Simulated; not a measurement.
**Ti2CS2 MXene bilayer (AB) in a perpendicular field**

Aim: how the Ti2CS2 MXene bilayer (AB) screens a field along its normal, and what the field does to its bands. A positive field points along +c.

Program: an electronic-structure code. Level of theory: plane-wave DFT, PBE-D3(BJ), built-in PAW (set soft_1); PAW set soft_1, in the first sound run; inputs show where later runs differ. Results are calculated unless marked as measured.

### 1. Starting point

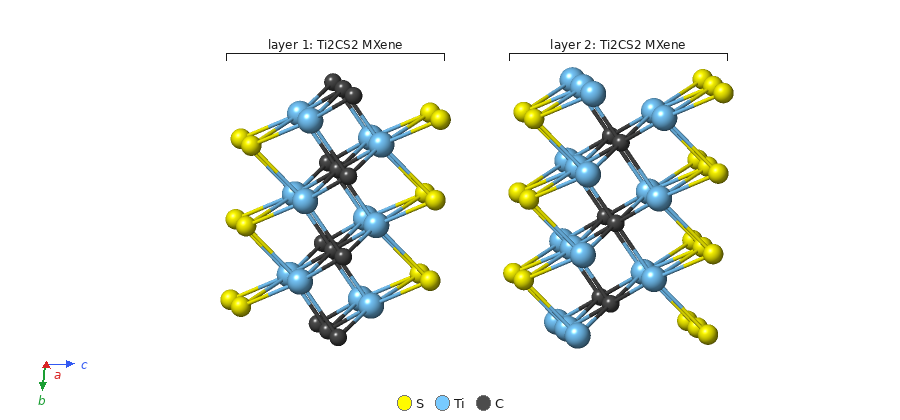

The starting structure, seen from the side, with the c axis across the page (sulfur yellow, titanium blue, carbon dark grey). 2×3×1 cells are drawn. Bonds to atoms that aren't drawn are left out. Some periodic images of atoms are drawn too.

The cell holds 10 atoms: 4 S, 4 Ti and 2 C. Its edges and angles: a = 3.100 Å, b = 3.100 Å, c = 60.617 Å, α = 90.0°, β = 90.0°, γ = 120.0°. Regions: layer 1: Ti2CS2 MXene, 5 atoms (2 S, 2 Ti and 1 C); layer 2: Ti2CS2 MXene, 5 atoms (2 S, 2 Ti and 1 C). Vacuum lies along c.

### 2. Relaxation

The starting cell is a guess, so the in-plane lattice and the atoms are relaxed first, with the slab cut off from its images along the normal.

Input file input.yaml:

```yaml
crystal:
  lattice:
    - [3.10024, 0.0, 0.0]
    - [-1.55012, 2.6848865978, 0.0]
    - [0.0, 0.0, 60.6169840365]
  atoms:
    - { symbol: S, position: [0.3333333333, 0.6666666667, 0.3777819099] }
    - { symbol: Ti, position: [0.6666666667, 0.3333333333, 0.4063378325] }
    - { symbol: C, position: [0.0, 0.0, 0.426518185] }
    - { symbol: Ti, position: [0.3333333333, 0.6666666667, 0.4466985375] }
    - { symbol: S, position: [0.6666666667, 0.3333333333, 0.4752544601] }
    - { symbol: S, position: [0.6666666667, 0.3333333333, 0.5247455399] }
    - { symbol: Ti, position: [0.0, 0.0, 0.5533014625] }
    - { symbol: C, position: [0.3333333333, 0.6666666667, 0.573481815] }
    - { symbol: Ti, position: [0.6666666667, 0.3333333333, 0.5936621675] }
    - { symbol: S, position: [0.0, 0.0, 0.6222180901] }
  periodic: [true, true, false]
kpoints:
  mp_grid: { grid: [12, 12, 1] }
hamiltonian:
  xc: pbe
  dispersion: d3bj
  pseudopotentials: { kind: paw, paw: { folder: soft_1 } }
scf:
  occupations: { method: fermi_dirac, width: 0.05 }
  convergence: { dr2_threshold: 1.0e-09 }
relax:
  f_tol: 0.004
  max_steps: 90
  cell: {}
output:
  write_potential: true
  write_density: true
  volumetric_format: npy
```

Launch:

```
$ dft run input.yaml --threads 4 --pin off --max-ram 6144MiB --backend cpu --events-out ev --progress --plain --runs-dir out
```

Numbers of over 12 decimals in the logs are rounded to 6 here.

The log of the run:

```text
Warning: relax.cell: scf.convergence.dr2_threshold = 1e-9 eV is looser than the 1.62368581823e-10 eV advised for a relaxation that steers and ends on the stress (1e-10 eV for each atom of the cell: 10, times the square of relax.cell.stress_2d_tol = 0.05 N/m over 24.8 Å (the atoms' height at the walk's start and 5 Å past either face), 2.015e-2 GPa, over a crystal's default 0.05). What an SCF threshold leaves in a stress goes as its square root, and in the free energy as the threshold itself, and one threshold admits the most on a small cell: [figures from the program's tests cut] Set scf.convergence.dr2_threshold to 1.62368581823e-10 eV or tighter. [rest of the remark cut]
Engine: dft, x86_64-unknown-linux-gnu
Pseudopotentials: kind: paw
Pseudopotential: S, paw, valence charge 6, recommended cutoff 420 eV (normal), soft_1/S.paw
Pseudopotential: Ti, paw, valence charge 12, recommended cutoff 420 eV (normal), soft_1/Ti.paw
Pseudopotential: C, paw, valence charge 4, recommended cutoff 420 eV (normal), soft_1/C.paw
Functional definition: PBE
  parameter kappa = 0.804
  parameter beta = 0.066725
  exchange = pbe_x(kappa = kappa, mu = beta*pi^2/3)
  correlation = pbe_c(beta = beta)
Crystal: 10 atoms, lattice volume = 504.563 Å³
Basis set: ecut = 420 eV, 9791 PW (Γ), exchange–correlation on 48×48×864 points (8 copies of the dense FFT grid, shifted against one another)
Bands: 50, of which v1, the nominal top of the filled ones, is band 40 counted from 1 (39 counted from 0)
Symmetry: 12 space group operations
Space group: P-3m1 (ITA 164), of the structure as read, at distance tolerance 8.0e-5 Å
k-points: 19 of 144
Non-local potential: S, projectors of the file, l = 0: 2, l = 1: 2, l = 2: 1
Non-local potential: Ti, projectors of the file, l = 0: 3, l = 1: 2, l = 2: 3, l = 3: 1
Non-local potential: C, projectors of the file, l = 0: 2, l = 1: 2, l = 2: 1
PAW form: soft (Blöchl's): semilocal exchange-correlation on the pseudo side does not see the compensation charge
PAW one-centre angular grid: S, 110 points (default); XC on 64 Gauss nodes
PAW one-centre angular grid: Ti, 590 points (default); XC on 64 Gauss nodes
PAW one-centre angular grid: C, 110 points (default); XC on 64 Gauss nodes
Initial density: superposition of atomic densities (neutral atoms: chi_scale 0, normalization atom)
Initial wavefunctions: pseudopotential atomic-orbital guess
Functional: x = pbe(κ = 0.804, μ = 0.219515), c = pbe(β = 0.066725)
SCF iter   1: F=—  HF=-14130.092122 eV  |F-HF|=—  |Δ(HF+E_count)|=         —  Δρ=5.90e-2  dr2=4.15e1  ethr=3.10e-3  ⟨swp⟩=10.2  Hψ=6023  notcnv=0  defer=5
preconditioner: auto → LDOS  [metal: Δε(μ)=0.080 eV  Ē_g=7.514 eV  σ=0.050 eV  W_gap=0.36  n_scr=38 (ndim 8)  ℏωp=11.5 eV  f_vac=0.693  D(μ)=5.71/eV (n_scr^D=26)  β→1.0]
SCF iter   2: F=—  HF=-14130.837107 eV  |F-HF|=—  |Δ(HF+E_count)|=   7.45e-1  Δρ=7.54e-2  dr2=4.72e1  ethr=3.10e-3  ⟨swp⟩=7.6  Hψ=3551  notcnv=0  defer=46
SCF iter   3: F=—  HF=-14122.453955 eV  |F-HF|=—  |Δ(HF+E_count)|=    8.38e0  Δρ=1.05e-2  dr2=7.62e-1  ethr=3.10e-3  ⟨swp⟩=5.6  Hψ=2907  notcnv=0  defer=40
SCF iter   4: F=—  HF=-14122.360659 eV  |F-HF|=—  |Δ(HF+E_count)|=   9.33e-2  Δρ=2.70e-3  dr2=1.03e-1  ethr=9.52e-4  ⟨swp⟩=3.8  Hψ=2224  notcnv=0  defer=50
SCF iter   5: F=—  HF=-14122.353139 eV  |F-HF|=—  |Δ(HF+E_count)|=   7.52e-3  Δρ=1.15e-3  dr2=1.07e-2  ethr=1.29e-4  ⟨swp⟩=3.9  Hψ=2209  notcnv=0  defer=47
SCF iter   6: F=—  HF=-14122.351375 eV  |F-HF|=—  |Δ(HF+E_count)|=   1.76e-3  Δρ=4.87e-4  dr2=2.06e-3  ethr=1.33e-5  ⟨swp⟩=3.2  Hψ=1991  notcnv=0  defer=46
SCF iter   7: F=—  HF=-14122.351067 eV  |F-HF|=—  |Δ(HF+E_count)|=   3.08e-4  Δρ=5.28e-5  dr2=2.35e-5  ethr=2.58e-6  ⟨swp⟩=3.4  Hψ=2078  notcnv=0  defer=46
SCF iter   8: F=—  HF=-14122.351055 eV  |F-HF|=—  |Δ(HF+E_count)|=   1.13e-5  Δρ=2.89e-5  dr2=7.17e-6  ethr=2.93e-8  ⟨swp⟩=3.9  Hψ=1988  notcnv=0  defer=46
SCF iter   9: F=—  HF=-14122.351294 eV  |F-HF|=—  |Δ(HF+E_count)|=   2.39e-4  Δρ=1.24e-5  dr2=9.40e-7  ethr=8.96e-9  ⟨swp⟩=2.6  Hψ=1361  notcnv=0  defer=46
SCF iter  10: F=—  HF=-14122.351294 eV  |F-HF|=—  |Δ(HF+E_count)|=   2.21e-8  Δρ=2.83e-6  dr2=7.51e-8  ethr=1.18e-9  ⟨swp⟩=3.5  Hψ=1971  notcnv=0  defer=46
SCF iter  11: F=—  HF=-14122.351294 eV  |F-HF|=—  |Δ(HF+E_count)|=   3.19e-9  Δρ=4.49e-7  dr2=1.04e-9  ethr=9.38e-11  ⟨swp⟩=3.0  Hψ=1800  notcnv=0  defer=46
SCF iter  12: F=-14122.351294 eV  HF=-14122.351294 eV  |F-HF|=4.01e-9  |Δ(HF+E_count)|=   8.19e-9  Δρ=1.60e-7  dr2=1.08e-10  ethr=1.25e-12  ⟨swp⟩=12.9  Hψ=7869  notcnv=0
SCF 1 converged in 12 iterations: F = -14122.351294 eV  dr2 = 1.08e-10
  greatest PAW one-centre occupation: 0.999 electrons in one spin orbital (limit 2), on the Ti atom at site 8 (counted from 0), in its partial waves of l = 0
relax step   1: F+E_penalty+E_count = -14122.35129431 eV  Δ(F+E_penalty+E_count) = +0.000e0 eV  max|allowed force component| = 1.900e0 eV/Å  Δτ_max = 0.0000 Å  P = +0.235 N/m  Ω = 504.563 Å³  fix = [c, alpha, beta]  reactions: c +0.000 N/m  (12 SCF iters, accepted)
Crystal: 10 atoms, lattice volume = 519.399 Å³
Basis set: ecut = 420 eV, 10043 PW (Γ), exchange–correlation on 48×48×864 points (8 copies of the dense FFT grid, shifted against one another)
Initial density: handed on by an earlier stage of this run
Initial wavefunctions: those handed on with the density
iter 1 solved again at ethr=2.20e-4 eV; its pass at ethr=3.10e-3 eV (dr2=1.76e-1 eV) is discarded
SCF iter   1: F=—  HF=-14123.011453 eV  |F-HF|=—  |Δ(HF+E_count)|=         —  Δρ=5.38e-3  dr2=1.81e-1  ethr=2.20e-4  ⟨swp⟩=4.2  Hψ=7382  notcnv=0
preconditioner: auto → LDOS  [metal: Δε(μ)=0.033 eV  Ē_g=6.893 eV  σ=0.050 eV  W_gap=0.16  n_scr=38 (ndim 8)  ℏωp=11.3 eV  f_vac=0.703  D(μ)=2.16/eV (n_scr^D=16)  β→1.0]
SCF iter   2: F=—  HF=-14123.041722 eV  |F-HF|=—  |Δ(HF+E_count)|=   3.03e-2  Δρ=6.06e-3  dr2=3.26e-1  ethr=2.20e-4  ⟨swp⟩=4.9  Hψ=2348  notcnv=0  defer=6
SCF iter   3: F=—  HF=-14122.979901 eV  |F-HF|=—  |Δ(HF+E_count)|=   6.18e-2  Δρ=1.52e-3  dr2=2.09e-2  ethr=2.20e-4  ⟨swp⟩=4.7  Hψ=2295  notcnv=0  defer=14
SCF iter   4: F=—  HF=-14122.979964 eV  |F-HF|=—  |Δ(HF+E_count)|=   6.30e-5  Δρ=5.12e-4  dr2=1.96e-3  ethr=2.61e-5  ⟨swp⟩=2.3  Hψ=1755  notcnv=0  defer=22
SCF iter   5: F=—  HF=-14122.979331 eV  |F-HF|=—  |Δ(HF+E_count)|=   6.33e-4  Δρ=1.61e-4  dr2=9.44e-5  ethr=2.45e-6  ⟨swp⟩=3.3  Hψ=1979  notcnv=0  defer=22
SCF iter   6: F=—  HF=-14122.979336 eV  |F-HF|=—  |Δ(HF+E_count)|=   5.14e-6  Δρ=9.17e-5  dr2=1.01e-4  ethr=1.18e-7  ⟨swp⟩=4.1  Hψ=2511  notcnv=0  defer=22
[...]
SCF iter   9: F=—  HF=-14123.020646 eV  |F-HF|=—  |Δ(HF+E_count)|=   1.05e-7  Δρ=1.55e-6  dr2=1.45e-8  ethr=5.29e-11  ⟨swp⟩=3.1  Hψ=1977  notcnv=0  defer=37
SCF iter  10: F=—  HF=-14123.020646 eV  |F-HF|=—  |Δ(HF+E_count)|=   1.76e-8  Δρ=8.99e-7  dr2=7.48e-9  ethr=1.81e-11  ⟨swp⟩=3.4  Hψ=1868  notcnv=0  defer=37
SCF iter  11: F=—  HF=-14123.020646 eV  |F-HF|=—  |Δ(HF+E_count)|=   4.64e-9  Δρ=4.27e-7  dr2=1.65e-9  ethr=9.35e-12  ⟨swp⟩=2.4  Hψ=1294  notcnv=0  defer=37
SCF iter  12: F=-14123.020646 eV  HF=-14123.020646 eV  |F-HF|=6.18e-11  |Δ(HF+E_count)|=   2.51e-9  Δρ=8.95e-8  dr2=5.14e-11  ethr=1.25e-12  ⟨swp⟩=11.7  Hψ=6992  notcnv=0
SCF 3 converged in 12 iterations: F = -14123.020646 eV  dr2 = 5.14e-11
relax step   3: F+E_penalty+E_count = -14123.02064565 eV  Δ(F+E_penalty+E_count) = -4.108e-2 eV  max|allowed force component| = 1.199e-1 eV/Å  Δτ_max = 0.1188 Å  P = +2.077 N/m  Ω = 521.958 Å³  energy of the carried Pulay correction = -2.718e-3 eV  fix = [c, alpha, beta]  reactions: c +0.000 N/m  (12 SCF iters, accepted)
[...]
relax step   4: F+E_penalty+E_count = -14123.02645582 eV  Δ(F+E_penalty+E_count) = -5.810e-3 eV  max|allowed force component| = 8.124e-3 eV/Å  Δτ_max = 0.0221 Å  P = +0.247 N/m  Ω = 524.139 Å³  energy of the carried Pulay correction = -3.052e-3 eV  fix = [c, alpha, beta]  reactions: c +0.000 N/m  (10 SCF iters, accepted)
[...]
relax step   5: F+E_penalty+E_count = -14123.02644746 eV  Δ(F+E_penalty+E_count) = +8.359e-6 eV  max|allowed force component| = 1.995e-3 eV/Å  Δτ_max = 0.0057 Å  P = -0.007 N/m  Ω = 524.672 Å³  energy of the carried Pulay correction = -3.134e-3 eV  fix = [c, alpha, beta]  reactions: c -0.000 N/m  (8 SCF iters, accepted)
Initial wavefunctions: pseudopotential atomic-orbital guess (no wavefunctions were taken with the density)
iter 1 solved again at ethr=3.24e-7 eV; its pass at ethr=3.10e-3 eV (dr2=2.60e-4 eV) is discarded
SCF iter   1: F=—  HF=-14123.029606 eV  |F-HF|=—  |Δ(HF+E_count)|=         —  Δρ=5.84e-5  dr2=1.77e-6  ethr=3.24e-7  ⟨swp⟩=6.6  Hψ=10450  notcnv=0
preconditioner: auto → LDOS  [insulator: Δε(μ)=0.153 eV  Ē_g=6.920 eV  σ=0.050 eV  W_gap=0.63  n_scr=38 (ndim 8)  ℏωp=11.2 eV  f_vac=0.705  D(μ)=1.53/eV (n_scr^D=14)  ε∞_Penn≈3.6  β→1.0]
SCF iter   2: F=—  HF=-14123.030088 eV  |F-HF|=—  |Δ(HF+E_count)|=   4.82e-4  Δρ=3.13e-5  dr2=6.66e-6  ethr=2.22e-9  ⟨swp⟩=3.9  Hψ=2458  notcnv=0
SCF iter   3: F=—  HF=-14123.030088 eV  |F-HF|=—  |Δ(HF+E_count)|=   4.56e-7  Δρ=2.53e-5  dr2=5.30e-6  ethr=2.22e-9  ⟨swp⟩=2.6  Hψ=1810  notcnv=0
SCF iter   4: F=—  HF=-14123.030087 eV  |F-HF|=—  |Δ(HF+E_count)|=   8.25e-7  Δρ=1.07e-5  dr2=7.76e-7  ethr=2.22e-9  ⟨swp⟩=2.9  Hψ=1681  notcnv=0
SCF iter   5: F=—  HF=-14123.030087 eV  |F-HF|=—  |Δ(HF+E_count)|=   1.46e-7  Δρ=2.36e-6  dr2=3.94e-8  ethr=9.70e-10  ⟨swp⟩=3.3  Hψ=1946  notcnv=0
SCF iter   6: F=-14123.030087 eV  HF=-14123.030087 eV  |F-HF|=2.34e-8  |Δ(HF+E_count)|=   1.33e-8  Δρ=2.98e-7  dr2=7.47e-10  ethr=1.25e-12  ⟨swp⟩=16.4  Hψ=10069  notcnv=0
SCF 6 converged in 6 iterations: F = -14123.030087 eV  dr2 = 7.47e-10
relax step   6: F+E_penalty+E_count = -14123.03008721 eV  Δ(F+E_penalty+E_count) = -3.640e-3 eV  max|allowed force component| = 2.229e-3 eV/Å  Δτ_max = 0.0000 Å  P = +0.031 N/m  Ω = 524.672 Å³  fix = [c, alpha, beta]  reactions: c +0.000 N/m  stress off target by 3.13e-2 N/m on what of the cell is left free  SCF on the basis re-selected at this cell (its energy is not comparable with the rows above)  (6 SCF iters)
basis re-selected at this cell: Δ(F+E_penalty+E_count) = -3.640e-3 eV, ΔP = +0.039 N/m vs the last step (what re-selecting the basis moved, of the pressure what is left beyond the Pulay correction that the steps carried, after the strain that the cell walked since its last selection, with what the two solves' SCF thresholds leave and, on support functions, any second-order correction that the steps lacked; it is no m [...]
WARN: The output density's exchange-correlation potential varies sharply where the density is thin. Do not read a vacuum level from v_tot or v_xc, or from such a field of the output density. On a cell that repeats whose density bears no net charge and no dipole along the vacuum's axis use v_es (v_loc + v_h of the components); under efield.dipole_correction with no amplitude use v_es + v_field, which holds any externa [...]
SCF converged after 6 iterations
Free energy (F): -14123.030087 eV
Harris-Foulkes:  -14123.030087 eV  (|F-HF|=2.34e-8)
Internal energy: -14123.015886 eV  (E = F + TS)
E sigma→0 (E₀):  -14123.022987 eV
Entropy (-TS):   -0.014201 eV (-1.420 meV/atom)
Fermi energy:    -6.118099 eV
--- Per-component energies (eV) ---
  E_band       = -1962.826211
  E_kinetic    = 1717.707153
  E_local      = -654097.253021  (includes V_loc(G=0)·N_el)
  E_nonlocal   = 423.396372
  E_hartree    = 325885.302931
  E_xc         = -919.325428
  E_vxc        = -1035.536291  (∫ρ·V_xc dr)
  E_paw        = -6798.252551  (= ΣΔE_a)
  E_vpaw       = -741.754876  (= ΣTr[D̂ρ^β])
  E_aug_tail   = -0.000263  (compensation charges beyond the density's cutoff)
  E_ewald      = 319669.191711
  E_disp       = -3.782791  (pairwise vdW)
  E_smearing   = -0.014201  (= −TS)
  E_closure    = -0.000000  (closes the sum)
  Σ components = -14123.030087   (vs F -14123.030087, Δ=0.00e0)
--- Forces (eV/Å), atoms counted from 1 ---
  atom   1  S     -0.00000000     0.00000000    -0.00046826
  atom   2  Ti     0.00000000    -0.00000000    -0.00142475
  atom   3  C     -0.00000000     0.00000000     0.00189177
  atom   4  Ti     0.00000000     0.00000000     0.00161803
  atom   5  S      0.00000000    -0.00000000    -0.00222919
  atom   6  S     -0.00000000     0.00000000     0.00222919
  atom   7  Ti    -0.00000000    -0.00000000    -0.00161803
  atom   8  C      0.00000000    -0.00000000    -0.00189177
  atom   9  Ti     0.00000000     0.00000000     0.00142475
  atom  10  S      0.00000000    -0.00000000     0.00046826
  max |Σ_I F_I| component: 7.01e-18 eV/Å
--- 2D stress c σ (N/m, compression-positive) ---
        0.031300      -0.000000      -0.000000
       -0.000000       0.031300      -0.000000
       -0.000000      -0.000000       0.000000
  P = ½ c Tr σ = 0.0313 N/m
--- Band table (eV; the first three rows and the last of 19) ---
  k-point 0: bands = [... 36 lower, -5.2399, -5.2399, -5.2385, -5.2385, -5.1624, -4.9310, -4.9310, -4.8814, ... 6 higher]
  k-point 1: bands = [... 36 lower, -6.0194, -5.9773, -5.7317, -5.7128, -5.2584, -5.1106, -4.5955, -4.5698, ... 6 higher]
  k-point 2: bands = [... 36 lower, -6.8178, -6.3864, -6.2199, -6.1957, -5.5660, -5.4728, -4.4509, -4.4352, ... 6 higher]
  k-point 18: bands = [... 36 lower, -8.3438, -8.2423, -8.2423, -7.8363, -4.1650, -4.1650, -3.9838, -3.9326, ... 6 higher]
  the weakly bound empty levels are not read free of the cell's end (no_gap_told)
--- Relaxed structure (5 steps of the walk, 5 accepted, 1 SCFs on fresh bases) ---
  F+E_penalty+E_count = -14123.03008721 eV   max|allowed force component| = 2.229e-3 eV/Å   (the final SCF, on the basis selected at the relaxed cell)
  cell:  # Å, volume = 524.6716 Å³
    - [3.161413, 0.0, 0]
    - [-1.580707, 2.737864, 0]
    - [0, 0, 60.6169840365]
  atoms:
    - { symbol: S, position: [0.333333, 0.666667, 0.382239] }
    - { symbol: Ti, position: [0.666667, 0.333333, 0.407817] }
    - { symbol: C, position: [7.623182979364163e-18, 1.1102230246493907e-17, 0.427694] }
    - { symbol: Ti, position: [0.333333, 0.666667, 0.447677] }
    - { symbol: S, position: [0.666667, 0.333333, 0.473044] }
    - { symbol: S, position: [0.666667, 0.333333, 0.526956] }
    - { symbol: Ti, position: [4.5054931905917914e-18, 1.1102230246493903e-17, 0.552323] }
    - { symbol: C, position: [0.333333, 0.666667, 0.572306] }
    - { symbol: Ti, position: [0.666667, 0.333333, 0.592183] }
    - { symbol: S, position: [-5.285420216571564e-19, 1.1102230246493899e-17, 0.617761] }
```

It took 60 s on 4 threads of Intel Xeon Platinum 8375C at 2.90GHz (Ice Lake), shared host; peak memory 1.4 GiB; 3.8 min of CPU time.

Relaxation path:

```csv
step,energy less that of the first step (eV),largest force component (eV/Å),volume (Å³)
1,0.0000,1.9004,504.56
2,-0.6283,0.6939,519.40
3,-0.6694,0.1199,521.96
4,-0.6752,0.0081,524.14
5,-0.6752,0.0020,524.67
6*,-0.6788,0.0022,524.67
```

Relaxation steps marked * repeat the geometry before them on a plane-wave basis chosen anew for their cell, so energy and pressure can jump there.

Forces are held to the 12 operations that the run works with; a distortion that breaks them can't arise in this run.

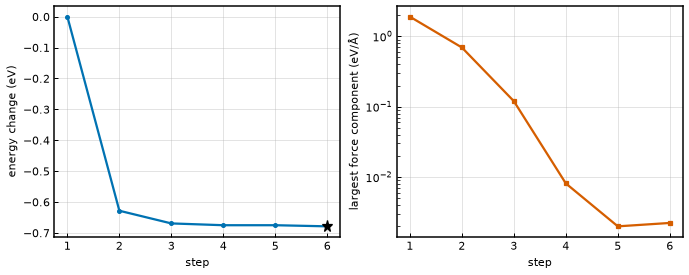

Energy and largest force along the relaxation. Stars mark steps on a basis chosen anew.

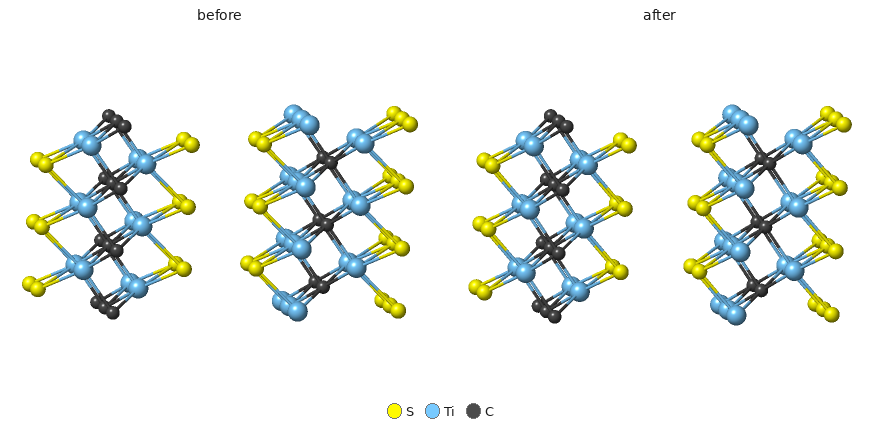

The structure before and after the relaxation, drawn at the same scale. Bonds to atoms that aren't drawn are left out.

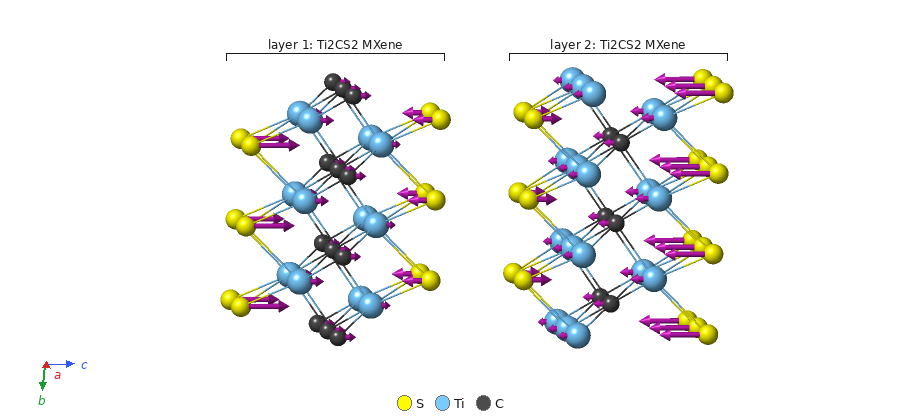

Displacements in the relaxation, exaggerated, measured against the changing cell; the longest in the cell stands for 0.27 Å. Bonds to atoms that aren't drawn are left out. 2×3×1 cells are drawn. Some periodic images of atoms are drawn too.

| cell as run | before | after | change |
| --- | --- | --- | --- |
| a (Å) | 3.100 | 3.161 | +2.0 % |
| b (Å) | 3.100 | 3.161 | +2.0 % |

The atoms that moved most (Å, along periodic axes as changes of fractional coordinates times the final cell, across vacuum about the mean position):

```
atom     dx     dy      dz  length
 S10  0.000  0.000  -0.270   0.270
  S1  0.000  0.000   0.270   0.270
  S6  0.000  0.000   0.134   0.134
  S5  0.000  0.000  -0.134   0.134
 Ti9  0.000  0.000  -0.090   0.090
 Ti2  0.000  0.000   0.090   0.090
  C3  0.000  0.000   0.071   0.071
  C8  0.000  0.000  -0.071   0.071
```

Numbers from this step:

- energy at zero smearing: -14123.0230 eV

The lattice constant a goes from 3.100 to 3.161 Å.

(Part 1 of 3 ends here.)

[Logs are printed without paths, hosts, clocks, repeated set-up lines and the standing remarks that a program may print on its own settings, such as how far it seeks lower states.]

[Hosts, paths, dates, database ids (printed as entryN), source tags and the programs' standing remarks are cut or masked in the printed files.]

[Maps of the electrostatic potential energy from the program leave out the sawtooth potential of an applied field or a dipole correction, so their vacuum need not be flat; planar profiles and work functions include it.]
